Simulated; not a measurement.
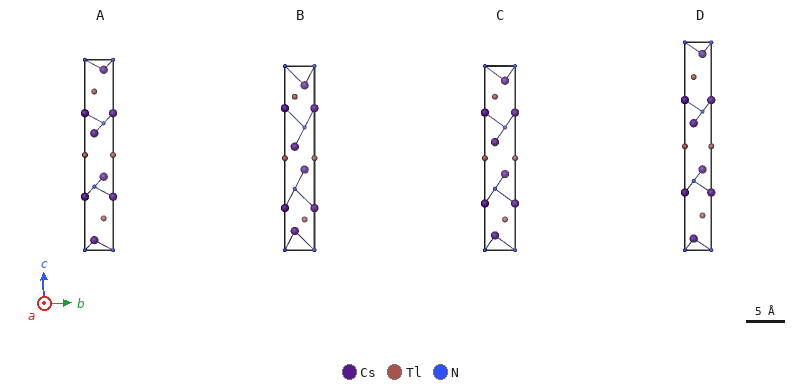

4 geometries from one relaxation of solid Cs2TlN (built on the Ca2NCl-166 type type), in shuffled order. A ball-and-stick model of the conventional cell (3 times the calculation's cell), seen along the a axis. Lengths and directions refer to the drawn axes.

All numbers below come from DFT, PBEsol, plane waves, PAW. Settings: plane-wave cutoff 420 eV; k-point mesh 6 × 6 × 6; occupations fermi dirac; smearing width 0.03 eV; no spin polarisation; cell and atoms relaxed; force threshold 0.01 eV/Å; at most 120 steps.

Order the frames from highest to lowest energy.

B, C, A, D. They are steps 0, 3, 7, 15, at +1338 meV per atom, +461 meV per atom, +43.1 meV per atom relative to the last. Over 13 accepted moves (15 points after the start) the energy falls by 1338 meV per atom. Largest force component: 3.4 eV/Å at the start, 0.0063 eV/Å at the end. The pressure goes from 6.96 to 0.00 GPa. At 2 points the geometry stayed and the basis and grid were re-selected for the new cell (energy shift of 1.7 meV per atom at most each time). The largest moves relative to the cell, 1.35 Å, are those of Cs atoms. N and Tl stay in place. The volume changes by −10.3 %, with a = b 4.543 → 4.051 Å (−10.8 %), c 24.502 → 27.653 Å (+12.9 %). Some distances before and after: Cs–N 3.665 → 2.801 Å, Cs–Tl 3.034 → 3.858 Å. Among the angles between lasting bonds that change: Cs–N–Cs 76.6° → 92.7°, N–Cs–N 76.6° → 92.7°, Cs–N–Cs 103.4° → 87.3°. The space group stays R-3m (No. 166).

Run time: the PBEsol relaxation behind this (4 atoms in its input) took 62 s on 2 threads of Arm Neoverse V1, with a peak memory of 0.46 GiB. The command was `dft run input.yaml --threads 2 --pin off --max-ram 2211MiB --backend cpu --events-out ev --progress --plain --runs-dir out`. The host was shared, so the time is rough. The program was a development build.
